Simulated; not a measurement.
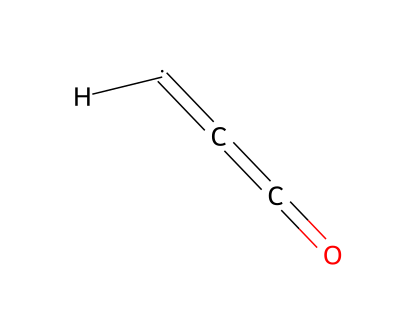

Figure made from data computed with an electronic-structure code.

Skeletal drawing of a molecule. Charge 0, doublet.

Q: Transcribe the drawing into SMILES.

A: [CH]=C=C=O

Q: What is the molecular formula?

A: C3HO.

The PBE0-D4/def2-TZVP relaxation behind this (5 atoms in its input) took 25 s (wall time) on 2 threads of Arm Neoverse V2. The host was shared, so the time is rough. The program was a development build.
